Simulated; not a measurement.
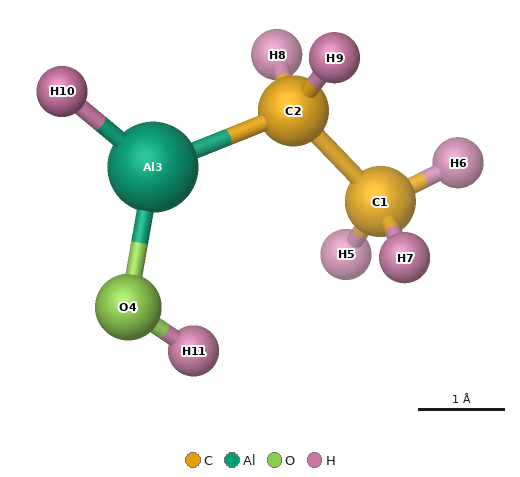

**Figure 1.** The input geometry (ball-and-stick view, seen at a tilt; atoms are numbered from 1 in the order of the input). Sticks mark near contacts.

**Frequency calculation of C2H7AlO**

C2H7AlO, SMILES C[CH2][AlH][OH], computed with HF/STO-3G, RHF.

The geometry was optimised with HF/STO-3G. Figures and captions count atoms from 1; the log counts them from 0 in places.

**Input**
```yaml
crystal:
  periodic: [false, false, false]
  atoms:
    - {symbol: C, position_ang: [-1.089475, 0.793706, 0.076166]}
    - {symbol: C, position_ang: [0.212387, 0.348947, 0.779154]}
    - {symbol: Al, position_ang: [1.260662, -0.952391, -0.138187]}
    - {symbol: O, position_ang: [0.761661, -1.557162, -1.613639]}
    - {symbol: H, position_ang: [-1.763757, -0.044607, -0.081866]}
    - {symbol: H, position_ang: [-1.628758, 1.534883, 0.660917]}
    - {symbol: H, position_ang: [-0.886470, 1.236128, -0.896179]}
    - {symbol: H, position_ang: [-0.050113, -0.025796, 1.764519]}
    - {symbol: H, position_ang: [0.813472, 1.235032, 0.963000]}
    - {symbol: H, position_ang: [2.527140, -1.470353, 0.400434]}
    - {symbol: H, position_ang: [-0.091548, -1.155288, -1.893818]}
basis:
  gaussian:
    orbitals: STO-3G
magnetization:
  spin_polarized: false
hamiltonian:
  xc: hf
phonons:
  temperatures: {t_min: 298.15, t_max: 298.15, t_step: 1}
```

Run on 1 thread of Arm Neoverse V2, 24 GiB of memory available, shared host.

Run as:
```bash
dft run run.yaml --threads 1 --pin off --max-ram 3480MiB --events-out events.jsonl --progress --plain --runs-dir runs
```

**The program's output**
```
Functional definition: HF
  name "HF"
  exchange = exact_x
  correlation = 0
437 factors; integrals over basis functions are off by at most 1.6e-5 eV
mean field evaluation 1: about -10658.8937 eV, gradient 2.5e1 eV
mean field evaluation 2: about -10658.9967 eV, gradient 2.5e1 eV
mean field evaluation 4: about -10661.2874 eV, gradient 1.5e0 eV
mean field evaluation 8: about -10661.2970 eV, gradient 3.4e-5 eV
mean field -10661.29695754 eV, -391.7954367031 hartree, gradient 6.9e-5 eV, S^2 0.000000; 0 other end points of the search recorded, 0 dependent functions left out
the calculation of the forces begins
reference -10661.29695754 eV, -391.7954367031 hartree; 20, 20 occupied and 11, 11 virtual orbitals, 437 factors
these checks for a lower state are left out or cut short: stability, starts, cluster_reference, orbital_swaps, neighbouring_geometries, increment
437 factors; integrals over basis functions are off by at most 1.6e-5 eV
mean field evaluation 16: about -10661.2967 eV, gradient 2.4e-6 eV
mean field -10661.29672810 eV, -391.7954282712 hartree, gradient 2.4e-6 eV, S^2 0.000000; 0 other end points of the search recorded, 0 dependent functions left out
[... from here on the field's lines of each further geometry are left out, up to the last ...]
the calculation of the forces begins
reference -10661.29692903 eV, -391.7954356552 hartree; 20, 20 occupied and 11, 11 virtual orbitals, 437 factors
these checks for a lower state are left out or cut short: stability, starts, cluster_reference, orbital_swaps, neighbouring_geometries, increment
437 factors; integrals over basis functions are off by at most 1.6e-5 eV
mean field -10661.29692957 eV, -391.7954356752 hartree, gradient 2.4e-6 eV, S^2 0.000000; 0 other end points of the search recorded, 0 dependent functions left out
the calculation of the forces begins
reference -10661.29692957 eV, -391.7954356752 hartree; 20, 20 occupied and 11, 11 virtual orbitals, 437 factors
Total energy: -10661.29695754 eV, -391.7954367031 hartree
Atom 0 at    -1.089475     0.793706     0.076166 Å, force    -0.000172     0.000346     0.000311 eV/Å
Atom 1 at     0.212387     0.348947     0.779154 Å, force     0.000121    -0.000525    -0.000235 eV/Å
Atom 2 at     1.260662    -0.952391    -0.138187 Å, force     0.000120     0.000031    -0.000229 eV/Å
Atom 3 at     0.761661    -1.557162    -1.613639 Å, force     0.000385     0.000036     0.000505 eV/Å
Atom 4 at    -1.763757    -0.044607    -0.081866 Å, force     0.000058     0.000028     0.000168 eV/Å
Atom 5 at    -1.628758     1.534883     0.660917 Å, force     0.000110    -0.000234    -0.000323 eV/Å
Atom 6 at    -0.886470     1.236128    -0.896179 Å, force    -0.000024    -0.000025     0.000142 eV/Å
Atom 7 at    -0.050113    -0.025796     1.764519 Å, force    -0.000078     0.000209    -0.000114 eV/Å
Atom 8 at     0.813472     1.235032     0.963000 Å, force    -0.000111     0.000006    -0.000065 eV/Å
Atom 9 at     2.527140    -1.470353     0.400434 Å, force    -0.000133    -0.000074     0.000000 eV/Å
Atom 10 at    -0.091548    -1.155288    -1.893818 Å, force    -0.000277     0.000201    -0.000158 eV/Å
Dipole moment:    -0.083145     0.129609     0.114269 e Å
Vibrations: 47.47 178.25 239.09 390.30 412.48 588.90 732.62 791.04 830.48 1023.31 1124.52 1138.16 1170.54 1241.34 1537.98 1580.81 1753.57 1847.27 1864.96 1866.19 2732.39 3548.75 3567.76 3677.21 3726.38 3726.47 4256.29 cm⁻¹, zero-point energy 2.826501 eV
```

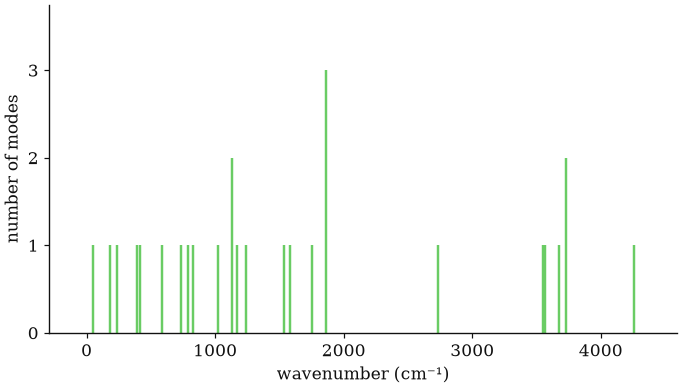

**Figure 2.** Harmonic vibrational wavenumbers from the force constants; neighbouring modes closer than 19 cm⁻¹ are counted in one stick. 27 modes from 47 to 4256 cm⁻¹, none imaginary.

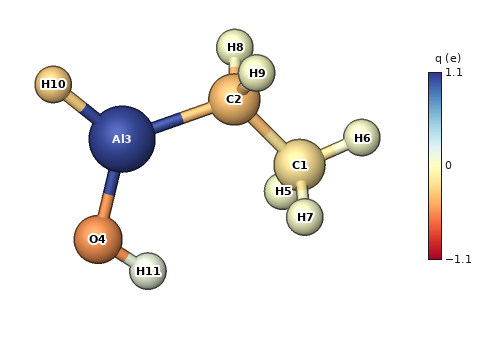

**Figure 3.** Mulliken charges, as the colour of each atom (ball-and-stick view, seen at a tilt; atoms are numbered from 1 in the order of the input; Mulliken charges depend strongly on the basis). By element: C −0.36 to −0.18, Al +1.02, O −0.52 and H −0.28 to +0.13 e.

**Results in brief**

| quantity | value |
| --- | --- |
| outcome | converged |
| total energy | −391.795437 hartree |
| basis functions | 31 |
| largest force | 0.001 eV/Å |
| zero-point energy | 0.103872 hartree |
| dipole moment | 0.92 D |
| wavenumbers, lowest and highest | 47 and 4256 cm⁻¹ |
| wall time | 25 s |
| peak memory | 0.082 GiB |
